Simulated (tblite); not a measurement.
# Run report: CH7BrClGaN2, geometry relaxation (part 1 of 4)

System: CH7BrClGaN2.
Method: GFN2-xTB geometry optimisation, gas phase (tblite 0.8.0).

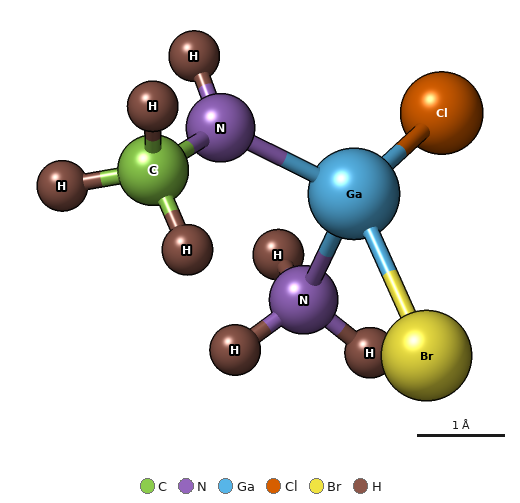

**Figure 1.** The input geometry (ball-and-stick view, seen at a tilt). Sticks mark near contacts.

## Input file
```
{"job": {"kind": "relax", "xc": "GFN2-xTB", "basis": "xTB"}, "charge": 0, "multiplicity": 1}
C     -1.117800    -0.681800    -0.199000
N     -0.211300     0.424600    -0.373500
Ga     1.380200     0.624700     0.507600
Cl     2.554500     2.385900     0.107700
Br     2.096800    -0.925800     1.995600
H     -0.730600    -1.431900     0.482300
H     -1.339800    -1.177400    -1.163000
H     -2.085900    -0.334400     0.236600
H     -0.489200     1.142500    -0.986100
N      2.752600    -0.170100    -0.718900
H      2.465100    -1.085600    -1.069900
H      2.913300     0.421300    -1.533500
H      3.639100    -0.279400    -0.225200
```

The first line tells a small driver script what to run in tblite; the rest is the geometry in Å.

Hardware: 1 CPU thread, shared host.

Launched with:
```bash
OMP_NUM_THREADS=1 python <driver script> task.json out
```

## Output
```
step      E/eV     max force
  0    -585.15482    1.996
  1    -585.29010    1.024
  2    -585.39331    0.832
  3    -585.51700    0.774
  4    -585.57527    0.617
  5    -585.62915    0.610
  6    -585.69110    0.549
  7    -585.74530    0.520
  8    -585.77783    0.560
  9    -585.80228    0.467
 10    -585.81960    0.351
 11    -585.83165    0.328
 12    -585.84049    0.284
 13    -585.84595    0.259
 14    -585.84890    0.147
 15    -585.85066    0.098
 16    -585.85231    0.110
 17    -585.85411    0.142
 18    -585.85572    0.118
 19    -585.85671    0.075
 20    -585.85727    0.074
 21    -585.85772    0.084
 22    -585.85822    0.077
 23    -585.85874    0.059
 24    -585.85913    0.045
 25    -585.85942    0.045
 26    -585.85970    0.060
 27    -585.86004    0.060
 28    -585.86035    0.045
 29    -585.86056    0.036
 30    -585.86072    0.036
 31    -585.86093    0.038
 32    -585.86123    0.045
 33    -585.86159    0.046
 34    -585.86190    0.045
 35    -585.86213    0.040
 36    -585.86231    0.031
 37    -585.86247    0.032
 38    -585.86261    0.034
 39    -585.86276    0.040
 40    -585.86298    0.058
 41    -585.86331    0.068
 42    -585.86370    0.058
 43    -585.86397    0.042
 44    -585.86411    0.028
 45    -585.86420    0.019
 46    -585.86429    0.018
 47    -585.86437    0.017
 48    -585.86442    0.020
 49    -585.86448    0.022
 50    -585.86458    0.025
 51    -585.86474    0.030
 52    -585.86492    0.027
 53    -585.86503    0.019
 54    -585.86507    0.014
 55    -585.86509    0.014
 56    -585.86512    0.013
 57    -585.86515    0.017
 58    -585.86519    0.017
 59    -585.86524    0.020
 60    -585.86531    0.023
 61    -585.86543    0.026
 62    -585.86563    0.043
 63    -585.86583    0.046
 64    -585.86598    0.030
 65    -585.86606    0.023
 66    -585.86611    0.018
 67    -585.86616    0.019
 68    -585.86620    0.021
 69    -585.86625    0.016
 70    -585.86629    0.013
 71    -585.86632    0.010
```

## Trajectory as extended XYZ (Å, eV, eV/Å), 61 of the 72 frames kept, from step=0 to step=71
```
13
Properties=species:S:1:pos:R:3:forces:R:3 step=0 energy=-585.15482
C    -1.1178   -0.6818   -0.1990   -1.4410   0.1460  -0.1930
N    -0.2113    0.4246   -0.3735    1.2050  -0.8860   0.8620
Ga    1.3802    0.6247    0.5076   -0.0760   1.0550   0.1510
Cl    2.5545    2.3859    0.1077   -0.4010   0.7700   0.6030
Br    2.0968   -0.9258    1.9956   -0.2950  -0.3160   0.9820
H    -0.7306   -1.4319    0.4823    0.3210  -0.0240   0.0800
H    -1.3398   -1.1774   -1.1630    0.0710   0.1300   0.2580
H    -2.0859   -0.3344    0.2366    0.3110  -0.2440  -0.2690
H    -0.4892    1.1425   -0.9861   -0.7540   0.7570  -0.6410
N     2.7526   -0.1701   -0.7189    0.5370  -1.0960  -1.5800
H     2.4651   -1.0856   -1.0699    0.2120  -0.2220  -0.0520
H     2.9133    0.4213   -1.5335    0.1480  -0.0020  -0.1100
H     3.6391   -0.2794   -0.2252    0.1610  -0.0680  -0.0920
13
Properties=species:S:1:pos:R:3:forces:R:3 step=1 energy=-585.29010
C    -1.1384   -0.6797   -0.2017   -0.2280  -0.1350   0.1470
N    -0.1941    0.4120   -0.3612    0.0640   0.1370  -0.3770
Ga    1.3791    0.6397    0.5097    0.2690   0.7740   0.3120
Cl    2.5488    2.3969    0.1163   -0.3850   0.6670   0.5620
Br    2.0926   -0.9303    2.0096   -0.3340  -0.1200   0.7440
H    -0.7260   -1.4323    0.4835    0.0480   0.1520  -0.1300
H    -1.3388   -1.1755   -1.1593   -0.0230   0.0720   0.0500
H    -2.0814   -0.3379    0.2328   -0.1620  -0.0140  -0.0780
H    -0.5000    1.1533   -0.9953   -0.1680  -0.3240   0.3640
N     2.7603   -0.1857   -0.7415    0.6320  -0.4480  -0.6690
H     2.4682   -1.0888   -1.0706    0.0710  -0.7490  -0.3240
H     2.9154    0.4213   -1.5351    0.1930   0.0810  -0.3850
H     3.6414   -0.2804   -0.2265    0.0210  -0.0930  -0.2160
13
Properties=species:S:1:pos:R:3:forces:R:3 step=2 energy=-585.39331
C    -1.1534   -0.6815   -0.2001    0.6240  -0.0380   0.1210
N    -0.1841    0.4084   -0.3628   -0.3560   0.0580  -0.4670
Ga    1.3841    0.6632    0.5172    0.3310   0.3840   0.3240
Cl    2.5380    2.4161    0.1322   -0.3260   0.5770   0.5030
Br    2.0837   -0.9350    2.0319   -0.3690   0.1030   0.4630
H    -0.7227   -1.4293    0.4814   -0.0650   0.1470  -0.1320
H    -1.3388   -1.1731   -1.1564   -0.0880   0.0170  -0.0660
H    -2.0825   -0.3399    0.2293   -0.4540   0.1360   0.0790
H    -0.5088    1.1521   -0.9924   -0.0400  -0.4000   0.4650
N     2.7771   -0.2028   -0.7666    0.2830  -0.1580  -0.2050
H     2.4711   -1.1057   -1.0777    0.1030  -0.7090  -0.3820
H     2.9204    0.4229   -1.5438    0.2180   0.0320  -0.4850
H     3.6430   -0.2827   -0.2316    0.1380  -0.1500  -0.2190
13
Properties=species:S:1:pos:R:3:forces:R:3 step=4 energy=-585.57527
C    -1.1565   -0.6798   -0.1946    0.4280   0.1210   0.0050
N    -0.1716    0.3930   -0.3765   -0.1020   0.0790  -0.1000
Ga    1.4068    0.7245    0.5481    0.0180  -0.4620   0.0710
Cl    2.4980    2.4899    0.1942   -0.1730   0.3350   0.3460
Br    2.0424   -0.9339    2.1006   -0.3590   0.4960  -0.0760
H    -0.7173   -1.4196    0.4745   -0.0750  -0.0610   0.0760
H    -1.3438   -1.1676   -1.1535   -0.0880  -0.0110  -0.0550
H    -2.1042   -0.3382    0.2248   -0.0280   0.0850   0.0190
H    -0.5346    1.1393   -0.9706    0.0240  -0.1480   0.2920
N     2.8182   -0.2491   -0.8332   -0.2520   0.1940   0.3210
H     2.4890   -1.1684   -1.1116    0.3360   0.0250  -0.2910
H     2.9431    0.4207   -1.5858    0.1520  -0.4190  -0.2550
H     3.6577   -0.2983   -0.2558    0.1190  -0.2330  -0.3550
13
Properties=species:S:1:pos:R:3:forces:R:3 step=5 energy=-585.62915
C    -1.1497   -0.6753   -0.1926    0.0290   0.0060  -0.0460
N    -0.1669    0.3886   -0.3829    0.1690  -0.0350   0.1710
Ga    1.4153    0.7360    0.5618   -0.0840  -0.4770  -0.0910
Cl    2.4774    2.5286    0.2283   -0.1810   0.1430   0.3080
Br    2.0162   -0.9200    2.1259   -0.3070   0.5070  -0.1440
H    -0.7166   -1.4179    0.4745   -0.0580  -0.0900   0.1120
H    -1.3479   -1.1656   -1.1535   -0.0320   0.0260   0.0390
H    -2.1118   -0.3359    0.2229    0.2500   0.0400  -0.0370
H    -0.5449    1.1315   -0.9551   -0.0470   0.1540   0.0690
N     2.8275   -0.2630   -0.8523   -0.3300   0.1790   0.2940
H     2.5057   -1.1911   -1.1325    0.3660   0.2850  -0.2130
H     2.9561    0.4076   -1.6086    0.1040  -0.5150  -0.1250
H     3.6666   -0.3109   -0.2752    0.1200  -0.2220  -0.3380
13
Properties=species:S:1:pos:R:3:forces:R:3 step=6 energy=-585.69110
C    -1.1409   -0.6710   -0.1908   -0.3280  -0.1390  -0.0650
N    -0.1581    0.3832   -0.3878    0.3260  -0.0880   0.3310
Ga    1.4241    0.7405    0.5761   -0.1510  -0.2820  -0.2840
Cl    2.4484    2.5775    0.2762   -0.2250  -0.1300   0.2720
Br    1.9782   -0.8924    2.1536   -0.2180   0.4210  -0.1310
H    -0.7173   -1.4175    0.4765   -0.0430  -0.1090   0.1230
H    -1.3535   -1.1626   -1.1526    0.0420   0.0480   0.1060
H    -2.1154   -0.3321    0.2198    0.4750   0.0210  -0.0610
H    -0.5580    1.1252   -0.9346   -0.0640   0.3890  -0.0880
N     2.8319   -0.2756   -0.8690   -0.2540   0.0860   0.1880
H     2.5335   -1.2126   -1.1625    0.3010   0.4460  -0.1100
H     2.9740    0.3809   -1.6387    0.0370  -0.4930  -0.0070
H     3.6802   -0.3307   -0.3057    0.1010  -0.1710  -0.2760
13
Properties=species:S:1:pos:R:3:forces:R:3 step=7 energy=-585.74530
C    -1.1342   -0.6699   -0.1895   -0.4140  -0.1960  -0.0430
N    -0.1464    0.3784   -0.3890    0.2260  -0.0440   0.2950
Ga    1.4306    0.7382    0.5845   -0.1810   0.0400  -0.4430
Cl    2.4148    2.6225    0.3294   -0.2660  -0.3770   0.2320
Br    1.9357   -0.8554    2.1774   -0.1130   0.2540  -0.0320
H    -0.7198   -1.4192    0.4806   -0.0360  -0.1170   0.1040
H    -1.3585   -1.1590   -1.1504    0.0990   0.0300   0.1000
H    -2.1108   -0.3269    0.2165    0.5180   0.0380  -0.0300
H    -0.5704    1.1242   -0.9131    0.0210   0.4140  -0.0980
N     2.8309   -0.2846   -0.8791   -0.0120  -0.0350  -0.0150
H     2.5670   -1.2259   -1.1951    0.1280   0.4230   0.0020
H     2.9925    0.3443   -1.6696   -0.0410  -0.3440   0.0870
H     3.6958   -0.3541   -0.3419    0.0710  -0.0880  -0.1590
13
Properties=species:S:1:pos:R:3:forces:R:3 step=8 energy=-585.77783
C    -1.1326   -0.6727   -0.1890   -0.2130  -0.1400  -0.0090
N    -0.1392    0.3772   -0.3869    0.0140  -0.0040   0.1730
Ga    1.4313    0.7348    0.5808   -0.1620   0.2260  -0.4630
Cl    2.3902    2.6409    0.3648   -0.2640  -0.4540   0.1940
Br    1.9083   -0.8271    2.1887   -0.0500   0.1280   0.0550
H    -0.7229   -1.4225    0.4850   -0.0350  -0.1030   0.0640
H    -1.3599   -1.1568   -1.1483    0.1060  -0.0160   0.0370
H    -2.0998   -0.3221    0.2149    0.3600   0.0750   0.0360
H    -0.5752    1.1289   -0.8997    0.1050   0.3050  -0.0390
N     2.8288   -0.2879   -0.8815    0.2060  -0.0900  -0.1180
H     2.5890   -1.2257   -1.2148   -0.0550   0.2160   0.0510
H     3.0027    0.3156   -1.6867   -0.0750  -0.1230   0.0650
H     3.7065   -0.3699   -0.3667    0.0610  -0.0200  -0.0450
13
Properties=species:S:1:pos:R:3:forces:R:3 step=9 energy=-585.80228
C    -1.1329   -0.6772   -0.1888    0.0660  -0.0520   0.0140
N    -0.1370    0.3778   -0.3828   -0.1720   0.0440   0.0230
Ga    1.4277    0.7337    0.5675   -0.0990   0.2210  -0.3430
Cl    2.3710    2.6396    0.3885   -0.2180  -0.3840   0.1510
Br    1.8915   -0.8059    2.1935   -0.0270   0.0780   0.0790
H    -0.7262   -1.4271    0.4892   -0.0270  -0.0730   0.0180
H    -1.3586   -1.1563   -1.1469    0.0830  -0.0640  -0.0330
H    -2.0855   -0.3170    0.2154    0.1070   0.1070   0.1070
H    -0.5740    1.1375   -0.8917    0.1490   0.1400   0.0340
N     2.8297   -0.2888   -0.8810    0.2810  -0.0760  -0.1270
H     2.6008   -1.2191   -1.2251   -0.1970  -0.0650   0.0540
H     3.0067    0.2951   -1.6948   -0.0590   0.1050  -0.0370
H     3.7140   -0.3798   -0.3824    0.1130   0.0190   0.0620
13
Properties=species:S:1:pos:R:3:forces:R:3 step=11 energy=-585.83165
C    -1.1302   -0.6843   -0.1885    0.1770   0.0650   0.0170
N    -0.1431    0.3811   -0.3764   -0.1750   0.0990  -0.1280
Ga    1.4181    0.7389    0.5357    0.0120  -0.1480   0.0040
Cl    2.3406    2.6168    0.4198   -0.0520  -0.0260   0.0740
Br    1.8732   -0.7779    2.1995   -0.0400   0.1130  -0.0110
H    -0.7308   -1.4361    0.4947    0.0180   0.0000  -0.0410
H    -1.3526   -1.1597   -1.1470    0.0270  -0.0840  -0.0480
H    -2.0648   -0.3061    0.2222   -0.1480   0.0520   0.1190
H    -0.5649    1.1551   -0.8831    0.0660  -0.0510   0.0650
N     2.8433   -0.2924   -0.8853    0.1630  -0.0420  -0.0880
H     2.6014   -1.2148   -1.2316   -0.2190  -0.2340   0.0700
H     3.0076    0.2808   -1.7053    0.0170   0.2370  -0.1140
H     3.7293   -0.3888   -0.3942    0.1540   0.0190   0.0790
13
Properties=species:S:1:pos:R:3:forces:R:3 step=12 energy=-585.84049
C    -1.1275   -0.6850   -0.1880    0.0430   0.0690   0.0040
N    -0.1466    0.3830   -0.3764   -0.0530   0.0670  -0.0930
Ga    1.4158    0.7404    0.5262    0.0300  -0.2730   0.0740
Cl    2.3258    2.6131    0.4371    0.0090   0.0890   0.0460
Br    1.8627   -0.7645    2.2056   -0.0360   0.1110  -0.0410
H    -0.7314   -1.4390    0.4957    0.0380   0.0360  -0.0510
H    -1.3500   -1.1625   -1.1476    0.0110  -0.0550   0.0030
H    -2.0610   -0.3013    0.2268   -0.1100  -0.0160   0.0680
H    -0.5624    1.1607   -0.8781   -0.0130  -0.0260   0.0120
N     2.8542   -0.2981   -0.8937    0.0890  -0.0370  -0.0770
H     2.5981   -1.2217   -1.2343   -0.1380  -0.1140   0.0950
H     3.0099    0.2803   -1.7142    0.0360   0.1430  -0.0430
H     3.7396   -0.3928   -0.3985    0.0940   0.0050   0.0030
13
Properties=species:S:1:pos:R:3:forces:R:3 step=13 energy=-585.84595
C    -1.1258   -0.6841   -0.1875   -0.0680   0.0450  -0.0100
N    -0.1483    0.3844   -0.3781    0.0360   0.0210  -0.0380
Ga    1.4157    0.7382    0.5227    0.0410  -0.2500   0.0530
Cl    2.3137    2.6169    0.4535    0.0200   0.0870   0.0290
Br    1.8521   -0.7524    2.2122   -0.0190   0.0740  -0.0280
H    -0.7308   -1.4400    0.4953    0.0470   0.0590  -0.0480
H    -1.3485   -1.1648   -1.1474    0.0000  -0.0220   0.0450
H    -2.0607   -0.2985    0.2305   -0.0410  -0.0630   0.0210
H    -0.5628    1.1639   -0.8734   -0.0630   0.0280  -0.0400
N     2.8642   -0.3046   -0.9036    0.0300  -0.0200  -0.0470
H     2.5957   -1.2303   -1.2366   -0.0590   0.0130   0.1020
H     3.0135    0.2806   -1.7231    0.0390   0.0370   0.0270
H     3.7489   -0.3968   -0.4038    0.0380  -0.0080  -0.0670
13
Properties=species:S:1:pos:R:3:forces:R:3 step=14 energy=-585.84890
C    -1.1256   -0.6826   -0.1873   -0.0940   0.0220  -0.0150
N    -0.1484    0.3853   -0.3802    0.0500  -0.0020  -0.0110
Ga    1.4170    0.7332    0.5221    0.0490  -0.1380  -0.0060
Cl    2.3060    2.6223    0.4652    0.0020   0.0260   0.0190
Br    1.8444   -0.7434    2.2169    0.0010   0.0200   0.0130
H    -0.7296   -1.4393    0.4943    0.0480   0.0640  -0.0360
H    -1.3478   -1.1664   -1.1465   -0.0120  -0.0020   0.0540
H    -2.0615   -0.2979    0.2328   -0.0020  -0.0750  -0.0020
H    -0.5647    1.1659   -0.8706   -0.0690   0.0510  -0.0590
N     2.8708   -0.3092   -0.9108   -0.0050   0.0060  -0.0030
H     2.5943   -1.2360   -1.2372   -0.0180   0.0710   0.0890
H     3.0170    0.2806   -1.7287    0.0340  -0.0240   0.0530
H     3.7553   -0.4000   -0.4093    0.0150  -0.0180  -0.0970
13
Properties=species:S:1:pos:R:3:forces:R:3 step=15 energy=-585.85066
C    -1.1264   -0.6814   -0.1874   -0.0590   0.0100  -0.0120
N    -0.1484    0.3862   -0.3819    0.0210  -0.0030  -0.0120
Ga    1.4186    0.7274    0.5213    0.0500  -0.0280  -0.0540
Cl    2.3019    2.6250    0.4716   -0.0160  -0.0280   0.0140
Br    1.8405   -0.7380    2.2192    0.0160  -0.0270   0.0530
H    -0.7281   -1.4377    0.4929    0.0460   0.0580  -0.0220
H    -1.3477   -1.1675   -1.1452   -0.0240   0.0030   0.0380
H    -2.0622   -0.2988    0.2344    0.0000  -0.0630  -0.0070
H    -0.5665    1.1677   -0.8701   -0.0510   0.0410  -0.0500
N     2.8743   -0.3111   -0.9141   -0.0200   0.0300   0.0360
H     2.5927   -1.2377   -1.2356   -0.0090   0.0710   0.0660
H     3.0194    0.2804   -1.7308    0.0260  -0.0400   0.0420
H     3.7592   -0.4020   -0.4139    0.0210  -0.0240  -0.0930
13
Properties=species:S:1:pos:R:3:forces:R:3 step=17 energy=-585.85411
C    -1.1293   -0.6786   -0.1884    0.0600  -0.0020   0.0000
N    -0.1504    0.3897   -0.3863   -0.0540   0.0180  -0.0380
Ga    1.4231    0.7130    0.5137    0.0210   0.1190  -0.0740
Cl    2.2976    2.6202    0.4774   -0.0260  -0.0650   0.0070
Br    1.8395   -0.7328    2.2221    0.0240  -0.0800   0.0890
H    -0.7226   -1.4316    0.4894    0.0430   0.0270   0.0150
H    -1.3489   -1.1701   -1.1415   -0.0510   0.0010  -0.0260
H    -2.0640   -0.3043    0.2378   -0.0340  -0.0110   0.0020
H    -0.5701    1.1733   -0.8739   -0.0060  -0.0190  -0.0040
N     2.8774   -0.3089   -0.9125   -0.0110   0.0510   0.0770
H     2.5850   -1.2334   -1.2247   -0.0230   0.0130   0.0110
H     3.0229    0.2810   -1.7286    0.0010  -0.0210  -0.0220
H     3.7669   -0.4048   -0.4239    0.0560  -0.0320  -0.0360
13
Properties=species:S:1:pos:R:3:forces:R:3 step=18 energy=-585.85572
C    -1.1303   -0.6772   -0.1891    0.0800  -0.0080   0.0030
N    -0.1527    0.3922   -0.3891   -0.0570   0.0230  -0.0420
Ga    1.4257    0.7072    0.5072   -0.0100   0.1140  -0.0280
Cl    2.2959    2.6143    0.4787   -0.0130  -0.0360   0.0030
Br    1.8410   -0.7329    2.2246    0.0130  -0.0660   0.0590
H    -0.7184   -1.4275    0.4878    0.0400   0.0100   0.0270
H    -1.3506   -1.1716   -1.1401   -0.0530   0.0020  -0.0440
H    -2.0653   -0.3080    0.2397   -0.0330   0.0100   0.0030
H    -0.5720    1.1764   -0.8772    0.0030  -0.0380   0.0120
N     2.8782   -0.3057   -0.9088    0.0150   0.0350   0.0580
H     2.5794   -1.2293   -1.2171   -0.0290  -0.0030  -0.0030
H     3.0241    0.2814   -1.7266   -0.0160  -0.0110  -0.0410
H     3.7719   -0.4065   -0.4293    0.0600  -0.0320  -0.0060
13
Properties=species:S:1:pos:R:3:forces:R:3 step=19 energy=-585.85671
C    -1.1301   -0.6765   -0.1896    0.0510  -0.0130   0.0000
N    -0.1545    0.3938   -0.3914   -0.0320   0.0150  -0.0310
Ga    1.4272    0.7057    0.5029   -0.0350   0.0620   0.0240
Cl    2.2942    2.6107    0.4803    0.0030   0.0030   0.0000
Br    1.8417   -0.7339    2.2276    0.0010  -0.0340   0.0120
H    -0.7148   -1.4248    0.4874    0.0350   0.0010   0.0260
H    -1.3527   -1.1724   -1.1398   -0.0430   0.0070  -0.0360
H    -2.0665   -0.3102    0.2408   -0.0090   0.0130  -0.0010
H    -0.5736    1.1779   -0.8791   -0.0040  -0.0310   0.0090
N     2.8792   -0.3036   -0.9061    0.0360   0.0120   0.0230
H     2.5758   -1.2267   -1.2127   -0.0290   0.0050   0.0000
H     3.0248    0.2810   -1.7263   -0.0250  -0.0110  -0.0340
H     3.7762   -0.4085   -0.4334    0.0510  -0.0290   0.0070
13
Properties=species:S:1:pos:R:3:forces:R:3 step=20 energy=-585.85727
C    -1.1293   -0.6764   -0.1898    0.0110  -0.0150  -0.0040
N    -0.1553    0.3944   -0.3930   -0.0030   0.0020  -0.0150
Ga    1.4274    0.7071    0.5017   -0.0480   0.0120   0.0550
Cl    2.2927    2.6104    0.4824    0.0140   0.0250  -0.0010
Br    1.8412   -0.7347    2.2304   -0.0080  -0.0050  -0.0250
H    -0.7124   -1.4234    0.4877    0.0280  -0.0010   0.0160
H    -1.3547   -1.1724   -1.1402   -0.0260   0.0100  -0.0160
H    -2.0671   -0.3111    0.2410    0.0190   0.0070  -0.0050
H    -0.5750    1.1781   -0.8796   -0.0140  -0.0110  -0.0020
N     2.8807   -0.3030   -0.9052    0.0410  -0.0040  -0.0020
H     2.5743   -1.2259   -1.2113   -0.0250   0.0190   0.0100
H     3.0251    0.2798   -1.7275   -0.0260  -0.0150  -0.0170
H     3.7796   -0.4105   -0.4360    0.0370  -0.0240   0.0050
13
Properties=species:S:1:pos:R:3:forces:R:3 step=21 energy=-585.85772
C    -1.1285   -0.6766   -0.1900   -0.0200  -0.0130  -0.0060
N    -0.1557    0.3947   -0.3944    0.0190  -0.0110  -0.0020
Ga    1.4268    0.7091    0.5024   -0.0500  -0.0190   0.0650
Cl    2.2913    2.6118    0.4847    0.0170   0.0320  -0.0020
Br    1.8399   -0.7351    2.2326   -0.0120   0.0130  -0.0480
H    -0.7101   -1.4224    0.4884    0.0180  -0.0010   0.0020
H    -1.3568   -1.1721   -1.1408   -0.0080   0.0090   0.0050
H    -2.0673   -0.3114    0.2409    0.0400   0.0010  -0.0040
H    -0.5767    1.1779   -0.8795   -0.0210   0.0080  -0.0130
N     2.8828   -0.3031   -0.9052    0.0340  -0.0120  -0.0130
H     2.5734   -1.2255   -1.2109   -0.0200   0.0290   0.0210
H     3.0251    0.2781   -1.7293   -0.0210  -0.0170   0.0000
H     3.7829   -0.4128   -0.4382    0.0240  -0.0190  -0.0030
```

The GFN2-xTB geometry optimisation behind this (13 atoms in its input) took 0.66 s of wall time on one thread of AMD EPYC 9R45. The machine was shared, so the time is rough.
